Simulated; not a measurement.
# Electrostatic potential of CO/W(110)

A slab of CO/W(110) between vacuum on both sides (PBE, 6 × 6 k-points in the plane). The curve is the electrostatic potential energy of an electron, averaged over planes parallel to the surface; zero is the Fermi level.

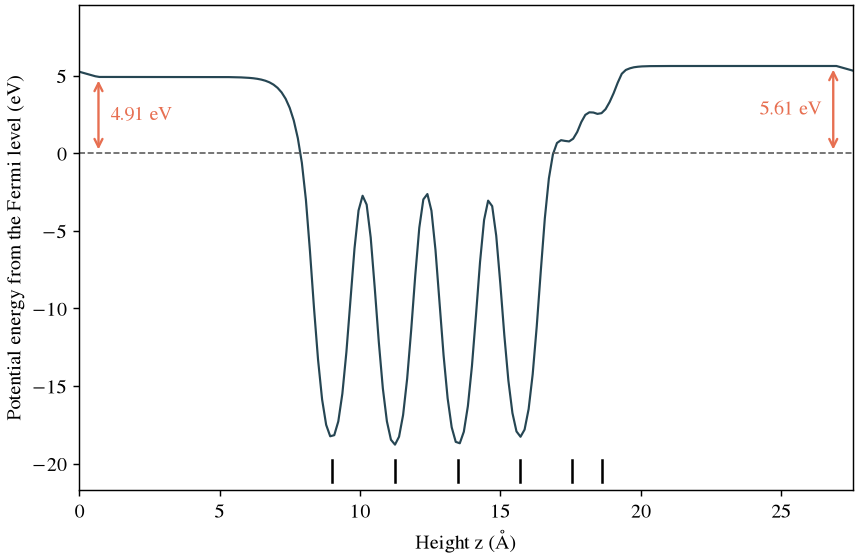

Away from the slab the potential is flat, and its height above the Fermi level is the work function: 5.61 eV on the upper face and 4.91 eV on the lower one. The difference of 0.70 eV is the step that the slab's dipole makes between its two sides. The kink at the cell's edge is the counter-step of the dipole correction. The ticks at the foot mark the six atomic layers, the adsorbate among them, 9.6 Å from the first to the last. There is one CO to 28.2 Å² of surface. CO sits on the upper face alone. The lower face is bare. Near the atoms the curve depends on how their cores are smoothed; only its flat parts count here. With so few layers the work function can still change by about a tenth of an eV as the slab grows.

Unless a measurement is named, the values are calculated.

Measured cost: 78 s on 4 threads of Arm Neoverse V1, shared host (SCF, PBE, W16CO, 18 atoms, k-mesh 6×6×1, cutoff 420 eV).
